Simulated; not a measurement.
# Fe(100) / 1 layer LiH / Pt(100) under bias, part 2 of 3

Wanted: I(V), the biased transmission and the potential profile of Fe(100) / 1 layer LiH / Pt(100).

unnamed code; plane-wave DFT, PBE+D3(BJ), PAW files, collinear spin; relaxation of a short slab with its lowest layers held; PAW set soft_1 (the session's first sound run).

So far. Step 2 (Relaxing the junction's middle): The largest force component on a free atom ends at 0.0071 eV/Å, under the tolerance of 0.03, after 10 steps.

## (3) The bias sweep

e

This step: plane-wave DFT, PBE, PAW files, collinear spin; density and current solved under bias between two reservoirs (Landauer), middle relaxed in a short slab, bulk layers laid on; PAW set soft_1.

System of this step: Fe(100) / 1 layer LiH / Pt(100). The cell holds 31 atoms: 16 Fe, 1 H, 1 Li and 13 Pt. Its edges and angles: a = 2.866 Å, b = 2.866 Å, c = 61.030 Å, α = 90.0°, β = 90.0°, γ = 90.0°. It derives from LiH and Fe and Pt. Regions: left lead, 16 atoms (16 Fe); barrier, 2 atoms (1 H and 1 Li); right lead, 13 atoms (13 Pt). Vacuum lies along c.

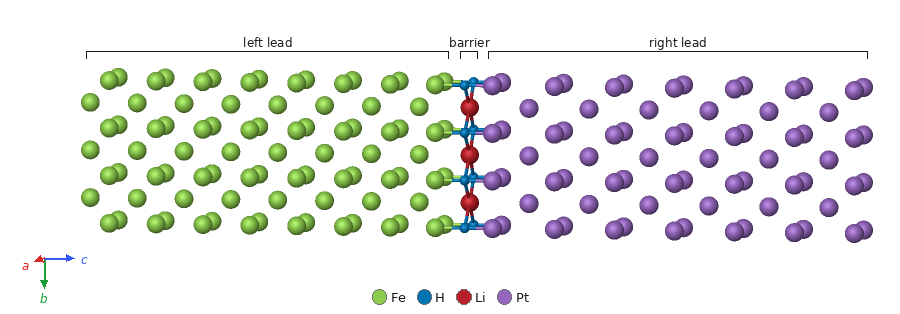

The cell of this step (iron green, hydrogen blue, lithium red, platinum purple). 1×3×1 cells are drawn. Some periodic images of atoms are drawn too.

File input.yaml:

```yaml
crystal:
  lattice:
    - [2.8665, 0.0, 0.0]
    - [0.0, 2.8665, 0.0]
    - [0.0, 0.0, 61.03000706]
  atoms:
    - { symbol: Fe, position: [0.5, 0.5, 0.1146976764], spin: 3.0 }
    - { symbol: Fe, position: [0.0, 0.0, 0.1381820256], spin: 3.0 }
    - { symbol: Fe, position: [0.5, 0.5, 0.1616663749], spin: 3.0 }
    - { symbol: Fe, position: [0.0, 0.0, 0.1851507241], spin: 3.0 }
    - { symbol: Fe, position: [0.5, 0.5, 0.2086350734], spin: 3.0 }
    - { symbol: Fe, position: [0.0, 0.0, 0.2321194226], spin: 3.0 }
    - { symbol: Fe, position: [0.5, 0.5, 0.2556037718], spin: 3.0 }
    - { symbol: Fe, position: [0.0, 0.0, 0.2790881211], spin: 3.0 }
    - { symbol: Fe, position: [0.5, 0.5, 0.3025724703], spin: 3.0 }
    - { symbol: Fe, position: [0.0, 0.0, 0.3260568196], spin: 3.0 }
    - { symbol: Fe, position: [0.5, 0.5, 0.3495411688], spin: 3.0 }
    - { symbol: Fe, position: [0.0, 0.0, 0.373025518], spin: 3.0 }
    - { symbol: Fe, position: [0.5, 0.5, 0.3965098673], spin: 3.0 }
    - { symbol: Fe, position: [0.0, 0.0, 0.4199942165], spin: 3.0 }
    - { symbol: Fe, position: [0.5, 0.5, 0.4445252342], spin: 3.0 }
    - { symbol: Fe, position: [0.0, 0.0, 0.4650590204], spin: 3.0 }
    - { symbol: H, position: [0.0, 0.0, 0.4944681915] }
    - { symbol: Li, position: [0.5, 0.5, 0.4951302184] }
    - { symbol: Pt, position: [0.0, 0.0, 0.5224989898] }
    - { symbol: Pt, position: [0.5, 0.5, 0.5545204461] }
    - { symbol: Pt, position: [0.0, 0.0, 0.5845915258] }
    - { symbol: Pt, position: [0.5, 0.5, 0.6146626056] }
    - { symbol: Pt, position: [0.0, 0.0, 0.6447336854] }
    - { symbol: Pt, position: [0.5, 0.5, 0.6748047652] }
    - { symbol: Pt, position: [0.0, 0.0, 0.7048758449] }
    - { symbol: Pt, position: [0.5, 0.5, 0.7349469247] }
    - { symbol: Pt, position: [0.0, 0.0, 0.7650180045] }
    - { symbol: Pt, position: [0.5, 0.5, 0.7950890843] }
    - { symbol: Pt, position: [0.0, 0.0, 0.8251601641] }
    - { symbol: Pt, position: [0.5, 0.5, 0.8552312438] }
    - { symbol: Pt, position: [0.0, 0.0, 0.8853023236] }
magnetization:
  spin_polarized: true
kpoints:
  mp_grid: { grid: [7, 7, 1] }
hamiltonian:
  xc: pbe
  pseudopotentials: { kind: paw, paw: { folder: soft_1 } }
scf:
  occupations: { method: fermi_dirac, width: 0.1 }
  max_iter: 80
output:
  current_voltage:
    leads: [[5, 7], [25, 27]]
    bias: [0.5, -0.5, 1.0, -1.0]
    kmesh: [20, 20]
    de: 0.036
    electrode_ends: [15, 18]
  write_potential: true
  write_density: true
  volumetric_format: npy
  elf: true
```

The run is started by

```sh
$ dft run input.yaml --threads 4 --pin off --max-ram 15360MiB --backend cpu --events-out ev --progress --plain --runs-dir out
```

Numbers of over 12 decimals in the logs are rounded to 6 here.

Output:

```text
[...]
Crystal: 31 atoms, lattice volume = 501.473 Å³
Basis set: ecut = 420 eV, 9807 PW (Γ)
Bands: 326, of which v1, the nominal top of the filled ones, is band 247 counted from 1 (246 counted from 0)
Symmetry: 8 space group operations
[...]
k-points: 10 of 49
[...]
Starting moments: Σ|m| = 48 μB on 16 of 31 sites
[...]
SCF iter   1: F=—  HF=-234735.768498 eV  |F-HF|=—  |Δ(HF+E_count)|=         —  Δρ=8.14e-2 (↑6.70e-2 ↓8.14e-2)  dr2=1.55e4  dr2_m=5.38e0  M=35.864 μB ∫|m|=36.729 μB  β_m=0.30  ethr=3.10e-3  ⟨swp⟩=6.7  Hψ=25772  notcnv=0  defer=399
[...]
SCF iter  21: F=-234727.580648 eV  HF=-234727.580648 eV  |F-HF|=9.58e-9  |Δ(HF+E_count)|=   1.05e-9  Δρ=5.20e-7 (↑3.48e-7 ↓5.20e-7)  dr2=9.13e-9  dr2_m=2.38e-10  M=37.116 μB ∫|m|=39.188 μB  ethr=6.60e-12  ⟨swp⟩=2.0  Hψ=10431  notcnv=0
SCF 1 converged in 21 iterations: F = -234727.580648 eV  dr2 = 9.13e-9
[...]
bias +0 V, iteration  1: dr2 3.89e-1 eV, mean Fermi level 14.9127 eV
bias +0 V, iteration  2: dr2 1.81e-1 eV, mean Fermi level 14.9135 eV
bias +0 V, iteration  3: dr2 2.35e-2 eV, mean Fermi level 14.9139 eV
bias +0 V, iteration  4: dr2 1.16e-2 eV, mean Fermi level 14.9157 eV
bias +0 V, iteration  5: dr2 1.01e-2 eV, mean Fermi level 14.9121 eV
bias +0 V, iteration  6: dr2 1.80e-3 eV, mean Fermi level 14.9159 eV
bias +0 V, iteration  7: dr2 7.44e-4 eV, mean Fermi level 14.9149 eV
bias +0 V, iteration  8: dr2 2.79e-4 eV, mean Fermi level 14.9149 eV
bias +0 V, iteration  9: dr2 1.37e-4 eV, mean Fermi level 14.9149 eV
bias +0 V, iteration 10: dr2 1.36e-5 eV, mean Fermi level 14.9149 eV
bias +0 V, iteration 11: dr2 1.72e-5 eV, mean Fermi level 14.9148 eV
bias +0 V, iteration 12: dr2 1.07e-5 eV, mean Fermi level 14.9149 eV
bias +0 V, iteration 13: dr2 8.83e-6 eV, mean Fermi level 14.9148 eV
bias +0 V, iteration 14: dr2 3.61e-6 eV, mean Fermi level 14.9148 eV
bias +0 V, iteration 15: dr2 1.01e-6 eV, mean Fermi level 14.9148 eV
bias +0 V, iteration 16: dr2 8.27e-7 eV, mean Fermi level 14.9148 eV
bias +0 V, iteration 17: dr2 6.43e-8 eV, mean Fermi level 14.9148 eV
bias +0.5 V, iteration  1: dr2 1.11e3 eV, mean Fermi level 14.9631 eV
bias +0.5 V, iteration  2: dr2 3.26e2 eV, mean Fermi level 14.9282 eV
bias +0.5 V, iteration  3: dr2 2.07e0 eV, mean Fermi level 14.9174 eV
bias +0.5 V, iteration  4: dr2 1.17e0 eV, mean Fermi level 14.9185 eV
bias +0.5 V, iteration  5: dr2 3.08e-2 eV, mean Fermi level 14.9314 eV
bias +0.5 V, iteration  6: dr2 2.94e-2 eV, mean Fermi level 14.9244 eV
bias +0.5 V, iteration  7: dr2 3.20e-2 eV, mean Fermi level 14.9229 eV
bias +0.5 V, iteration  8: dr2 4.48e-2 eV, mean Fermi level 14.9268 eV
bias +0.5 V, iteration  9: dr2 6.10e-3 eV, mean Fermi level 14.9219 eV
bias +0.5 V, iteration 10: dr2 7.61e-4 eV, mean Fermi level 14.9241 eV
bias +0.5 V, iteration 11: dr2 1.37e-4 eV, mean Fermi level 14.9241 eV
bias +0.5 V, iteration 12: dr2 1.40e-4 eV, mean Fermi level 14.9241 eV
bias +0.5 V, iteration 13: dr2 2.12e-4 eV, mean Fermi level 14.9240 eV
bias +0.5 V, iteration 14: dr2 1.75e-4 eV, mean Fermi level 14.9240 eV
bias +0.5 V, iteration 15: dr2 1.05e-4 eV, mean Fermi level 14.9240 eV
bias +0.5 V, iteration 16: dr2 3.83e-5 eV, mean Fermi level 14.9240 eV
bias +0.5 V, iteration 17: dr2 8.93e-6 eV, mean Fermi level 14.9240 eV
bias +0.5 V, iteration 18: dr2 6.24e-7 eV, mean Fermi level 14.9239 eV
bias +0.5 V, iteration 19: dr2 4.03e-7 eV, mean Fermi level 14.9239 eV
bias +0.5 V, iteration 20: dr2 8.46e-8 eV, mean Fermi level 14.9239 eV
bias -0.5 V, iteration  1: dr2 2.86e0 eV, mean Fermi level 14.9057 eV
bias -0.5 V, iteration  2: dr2 7.77e-1 eV, mean Fermi level 14.9045 eV
bias -0.5 V, iteration  3: dr2 3.82e-1 eV, mean Fermi level 14.9018 eV
[...]
bias -1 V, iteration 12: dr2 3.60e-3 eV, mean Fermi level 14.9055 eV
bias -1 V, iteration 13: dr2 3.98e-4 eV, mean Fermi level 14.9051 eV
bias -1 V, iteration 14: dr2 2.16e-5 eV, mean Fermi level 14.9048 eV
bias -1 V, iteration 15: dr2 4.59e-5 eV, mean Fermi level 14.9048 eV
bias -1 V, iteration 16: dr2 5.26e-5 eV, mean Fermi level 14.9048 eV
bias -1 V, iteration 17: dr2 9.88e-6 eV, mean Fermi level 14.9048 eV
bias -1 V, iteration 18: dr2 2.43e-6 eV, mean Fermi level 14.9048 eV
bias -1 V, iteration 19: dr2 6.72e-6 eV, mean Fermi level 14.9048 eV
bias -1 V, iteration 20: dr2 1.76e-6 eV, mean Fermi level 14.9048 eV
bias -1 V, iteration 21: dr2 1.03e-7 eV, mean Fermi level 14.9048 eV
bias -1 V, iteration 22: dr2 1.73e-7 eV, mean Fermi level 14.9048 eV
bias -1 V, iteration 23: dr2 5.74e-8 eV, mean Fermi level 14.9048 eV
transmission: 570 of 5676 steps passed
transmission: 1136 of 5676 steps passed
[...]
transmission: 5808 of 5808 steps passed
[...]
SCF converged after 21 iterations
Magnetization: 37.1157 μB (265.5579 up, 228.4421 down)
Absolute magnetization: 39.1923 μB (∫|ρ↑−ρ↓|, with the PAW one-centre terms)
[...]
Per-site moments (μB) at R_I (Å): [(2.986447, 1.024016), (2.414667, 1.024016), (2.413574, 1.024016), (2.292548, 1.024016), (2.297213, 1.024016), (2.275494, 1.024016), (2.279303, 1.024016), (2.271436, 1.024016), (2.274687, 1.024016), (2.274334, 1.024016), (2.281500, 1.024016), (2.308774, 1.024016), (2.309320, 1.024016), (2.451913, 1.024016), (2.173421, 0.983003), (2.116665, 0.740372), (-0.00982906, 0.705672), (-0.0055 [...]
Free energy (F): -234727.580648 eV
[...]
Internal energy: -234726.381570 eV  (E = F + TS)
E sigma→0 (E₀):  -234726.981109 eV
Entropy (-TS):   -1.199078 eV (-38.680 meV/atom)
Fermi energy:    14.907552 eV
[...]
--- Band table (eV; the first three rows and the last of 20) ---
  k-point 0 ↑: bands = [... 243 lower, 13.8658, 13.9254, 13.9260, 13.9260, 14.0173, 14.0766, 14.0820, 14.1406, ... 75 higher]
  k-point 1 ↑: bands = [... 243 lower, 13.8234, 13.8354, 13.8596, 13.8796, 13.9065, 13.9585, 13.9976, 14.0003, ... 75 higher]
  k-point 2 ↑: bands = [... 243 lower, 13.8766, 13.9053, 13.9356, 13.9469, 13.9673, 13.9863, 13.9985, 14.0351, ... 75 higher]
  k-point 9 ↓: bands = [... 243 lower, 16.6657, 16.7314, 16.7550, 16.8221, 16.8311, 16.8412, 16.8429, 16.8462, ... 75 higher]
--- Current–voltage curve ---
  leads      : [5, 7] from 7.00 to 25.63 and [25, 27] from 33.84 to 54.03 Å, reservoirs outside 18.86 and 41.18
  electrodes : end at 28.38 and 31.89 Å
  density    : 347 bands, filled at a thermal energy of 1.000e-1 eV; current at 300 K
  bias (V)   current (A)   every other point   every other energy   edges, levels   drop (V)   electrons moved   misfit (meV)   iterations
        +0      0.0000e0            0.0000e0             0.0000e0        0.0000e0     +0.000            0.00e0           46.8   17
      +0.5     1.3172e-5           1.3894e-5            1.3157e-5       7.9760e-8     +0.415           7.01e-3           52.9   20
      -0.5    -1.1117e-5          -1.1085e-5           -1.1108e-5       7.6211e-8     -0.443          -4.73e-3           50.4   21
        +1     2.6797e-5           2.6909e-5            2.6793e-5       1.8879e-7     +0.816           1.79e-2           61.0   20
        -1    -2.3689e-5          -2.3740e-5           -2.3691e-5       3.7961e-8     -0.879          -1.33e-2           52.4   23
  At 0 V the conductance is 2.6553e-5 S, 3.2316e14 S/m².
```

It took 2.2 h on 4 threads of Arm Neoverse V1, shared host; peak memory 6.1 GiB.

In the SCF lines HF is the Harris–Foulkes energy and dr2 the Hartree energy of the density residual, in eV; the loop may stop once dr2 is under the threshold and the program's other checks hold. Hψ counts applications of the Hamiltonian.

This step gave:

- free energy: -234727.5806 eV
- energy at zero smearing: -234726.9811 eV
- Fermi energy: 14.91 eV
- magnetization: 37.12 μB
- absolute magnetization: 39.19 μB
- conductance at 0 V: 3.23e14 S/m²
- conductance at 0 V per cell: 0.3427 G₀
- current at 0.5 V: 1.32e-5 A
- voltage drop at 0.5 V: 0.4154 V
- current at -0.5 V: -1.11e-5 A
- voltage drop at -0.5 V: -0.4433 V
- current at 1 V: 2.68e-5 A
- voltage drop at 1 V: 0.8165 V
- current at -1 V: -2.37e-5 A
- voltage drop at -1 V: -0.8788 V
- cell area: 8.217 Å²

Cell area 8.217 Å². Current through one cell against bias:

| bias (V) | I (μA) | current ampere up (μA) | current_ampere down (μA) |
| --- | --- | --- | --- |
| -1.000 | -23.7 | -19.7 | -4.00 |
| -0.500 | -11.1 | -9.66 | -1.46 |
| 0.000 | 0 | 0 | 0 |
| 0.500 | 13.2 | 10.9 | 2.22 |
| 1.000 | 26.8 | 20.9 | 5.92 |

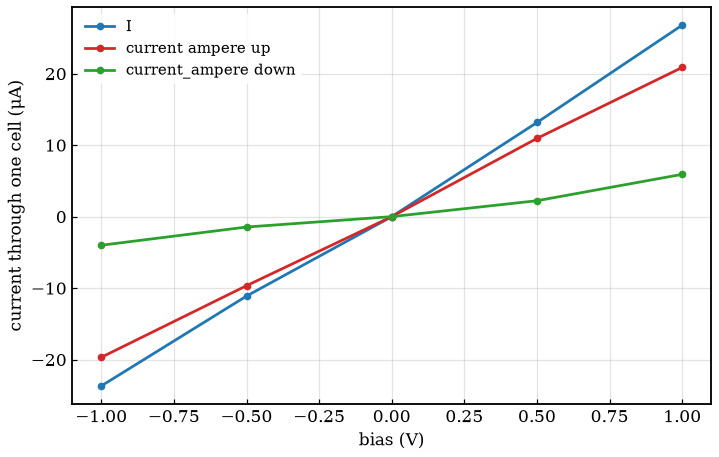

Current through one cell, plotted against bias.

Curves for up to five of the biases; the window between the two Fermi levels is ±V/2. The transmission per spin, zone mean, spin up by energy, zero at the mean Fermi level; read off at these points:

```csv
energy (eV),0 V,0.5 V,-0.5 V,1 V,-1 V
-0.60,-,-,-,0.468,0.494
-0.43,-,0.591,0.482,0.502,0.415
-0.40,-,0.576,0.525,0.516,0.416
-0.20,0.553,0.553,0.426,0.529,0.415
0.00,0.561,0.564,0.518,0.500,0.486
0.20,0.581,0.586,0.561,0.573,0.623
0.40,-,0.604,0.630,0.594,0.643
0.47,-,0.635,0.611,0.612,0.630
0.60,-,-,-,0.615,0.643
0.68,-,-,-,0.617,0.629
```

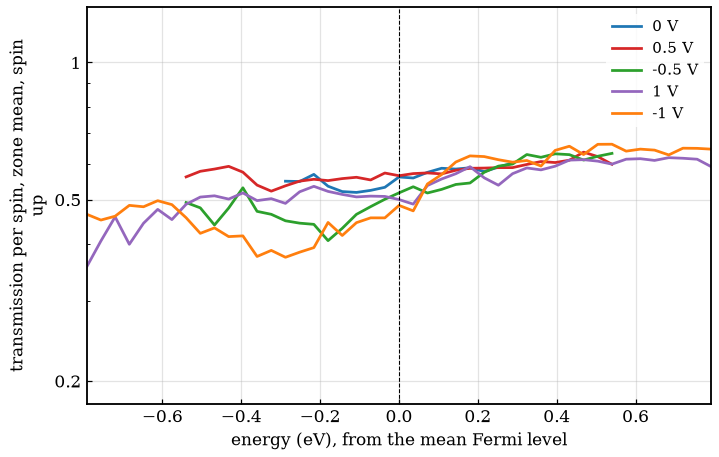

Transmission per spin, zone mean, spin up, plotted against energy.

Curves for up to five of the biases; the window between the two Fermi levels is ±V/2. Table of transmission per spin, zone mean, spin down by energy, zero at the mean Fermi level; read off at these points:

| energy (eV) | 0 V | 0.5 V | -0.5 V | 1 V | -1 V |
| --- | --- | --- | --- | --- | --- |
| -0.792 | - | - | - | 0.239 | 0.117 |
| -0.648 | - | - | - | 0.288 | 0.0884 |
| -0.504 | - | 0.267 | 0.0820 | 0.266 | 0.105 |
| -0.360 | - | 0.219 | 0.0650 | 0.235 | 0.0744 |
| -0.216 | 0.0946 | 0.153 | 0.115 | 0.178 | 0.0514 |
| -0.072 | 0.154 | 0.0811 | 0.0688 | 0.159 | 0.0516 |
| -0.036 | 0.167 | 0.0854 | 0.0672 | 0.142 | 0.0531 |
| 0.000 | 0.141 | 0.0879 | 0.0660 | 0.125 | 0.0544 |
| 0.072 | 0.0794 | 0.155 | 0.0593 | 0.114 | 0.0789 |
| 0.216 | 0.0583 | 0.0750 | 0.0638 | 0.130 | 0.137 |
| 0.252 | 0.0656 | 0.0709 | 0.0613 | 0.105 | 0.149 |
| 0.360 | - | 0.0713 | 0.0874 | 0.0795 | 0.186 |
| 0.504 | - | 0.0706 | 0.118 | 0.0741 | 0.189 |
| 0.648 | - | - | - | 0.0853 | 0.250 |
| 0.792 | - | - | - | 0.0860 | 0.285 |

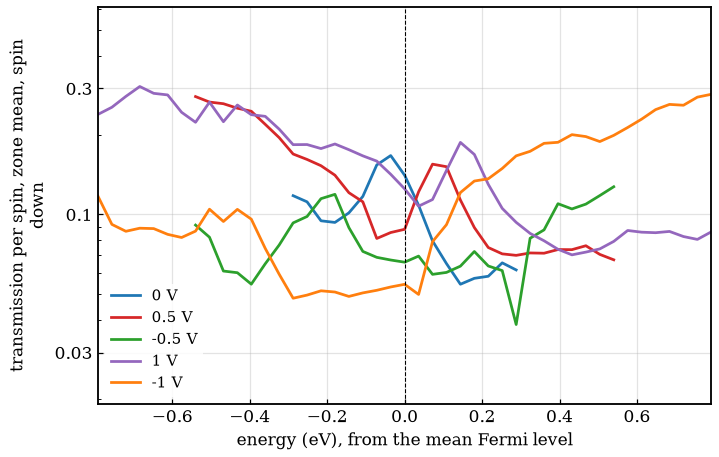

Transmission per spin, zone mean, spin down against energy.

Table of open channels of the leads at 0 V, zone mean by energy, zero at the Fermi level:

```csv
energy (eV),channels left up,channels_left down,channels right up,channels_right down
-0.288,2.23,1.24,2.58,2.58
-0.252,2.19,1.11,2.5,2.5
-0.216,2.23,1.04,2.59,2.59
-0.180,2.21,1.01,2.5,2.5
-0.144,2.10,0.985,2.44,2.44
-0.108,2.12,0.985,2.40,2.40
-0.072,2.08,0.965,2.27,2.31
-0.036,2.04,0.945,2.19,2.19
0.000,1.95,0.925,1.99,1.99
0.036,1.82,0.825,1.88,1.90
0.072,1.73,0.81,1.83,1.83
0.108,1.58,0.835,1.83,1.83
0.144,1.45,0.815,1.73,1.73
0.180,1.29,0.855,1.70,1.70
0.216,1.18,0.875,1.59,1.59
0.252,1.12,0.935,1.49,1.49
0.288,1.09,0.885,1.49,1.49
```

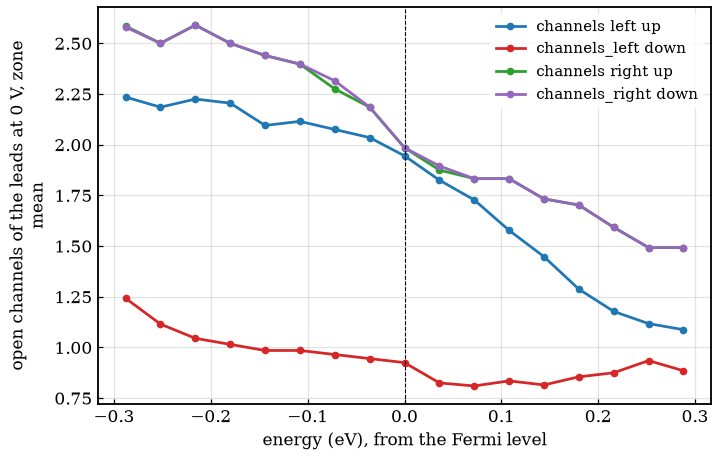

Open channels of the leads at 0 V, zone mean, plotted against energy.

(Continued in part 3 of 3.)

[Logs are printed without paths, hosts, clocks, repeated set-up lines and the standing remarks that a program may print on its own settings, such as how far it seeks lower states.]

[Hosts, paths, dates, database ids (printed as entryN), source tags and the programs' standing remarks are cut or masked in the printed files.]
